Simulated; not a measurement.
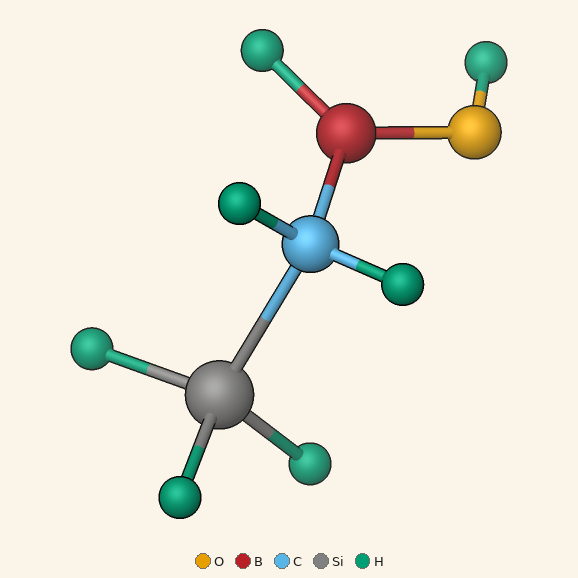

The picture shows the input geometry.

Input:

```yaml
crystal:
  periodic: [false, false, false]
  atoms:
    - {symbol: O, position_ang: [-0.338007, 2.100564, 0.562085]}
    - {symbol: B, position_ang: [-0.553664, 0.790965, 0.848107]}
    - {symbol: C, position_ang: [0.571700, -0.237281, 0.556220]}
    - {symbol: Si, position_ang: [0.299841, -1.076437, -1.104222]}
    - {symbol: H, position_ang: [-1.098860, 2.656331, 0.743779]}
    - {symbol: H, position_ang: [-1.624133, 0.453535, 1.287316]}
    - {symbol: H, position_ang: [0.578437, -1.041228, 1.299305]}
    - {symbol: H, position_ang: [1.559975, 0.231934, 0.523562]}
    - {symbol: H, position_ang: [1.347718, -2.104374, -1.345451]}
    - {symbol: H, position_ang: [-1.027430, -1.748293, -1.141197]}
    - {symbol: H, position_ang: [0.349724, -0.082614, -2.209003]}
basis:
  gaussian: {orbitals: "6-31G*"}
hamiltonian: {xc: {name: PBE}}
md: {timestep: 0.5 fs, n_steps: 50, ensemble: nve, temperature: 700, initial_velocities: maxwell_boltzmann, seed: 264}
```

It was started with:

```sh
dft run in.yaml --threads 2 --pin off --events-out ev --progress --plain --max-ram 4352MiB
```

What the program printed (its end):

```
mean field -11742.80925621 eV, -431.5402806039 hartree, gradient 1.5e-5 eV, S^2 0.000000; 1 other end points of the search recorded, 0 dependent functions left out
the calculation of the forces begins
reference -11742.80928887 eV, -431.5402818041 hartree; 20, 20 occupied and 58, 58 virtual orbitals, 965 factors
md step    50: t =    25.00 fs  T =   207.0 K  F+E_penalty+E_count = -11742.80925621 eV  E_kin = 0.240778 eV  conserved = -11742.56847828 eV  (28 SCF iters)
Total energy: -11742.80928887 eV, -431.5402818041 hartree
Atom 0 at    -0.377608     2.194471     0.611467 Å, force    -0.387077     0.389640     0.503418 eV/Å
Atom 1 at    -0.495994     0.846063     0.828603 Å, force     2.137736     0.384138    -1.467501 eV/Å
Atom 2 at     0.592922    -0.263559     0.613450 Å, force    -1.596962    -0.178744    -0.971686 eV/Å
Atom 3 at     0.300226    -1.135029    -1.141884 Å, force    -1.238225     0.563268     1.554654 eV/Å
Atom 4 at    -1.279777     2.585146     0.775731 Å, force     0.861561    -0.181056    -0.263313 eV/Å
Atom 5 at    -1.527357     0.437882     0.914958 Å, force    -2.855122    -0.972816     0.824030 eV/Å
Atom 6 at     0.440591    -0.975518     1.419599 Å, force     0.082469    -0.710501     0.272957 eV/Å
Atom 7 at     1.609517    -0.031781     0.515751 Å, force     2.084300     0.860441     0.278009 eV/Å
Atom 8 at     1.514359    -1.913724    -1.519659 Å, force    -0.076199    -0.350493    -0.034933 eV/Å
Atom 9 at    -1.083519    -1.858521    -1.052399 Å, force     1.003198     0.094731    -0.320839 eV/Å
Atom 10 at     0.158109    -0.013957    -2.102889 Å, force    -0.015679     0.101392    -0.374796 eV/Å
Dipole moment:    -0.153274     0.025357     0.122995 e Å
```

Self-consistency was reached.

The run behind this (11 atoms in its input) took 70 s of wall time on 2 threads of Intel Xeon Platinum 8259CL. The host was shared with other jobs. The program was a development build.
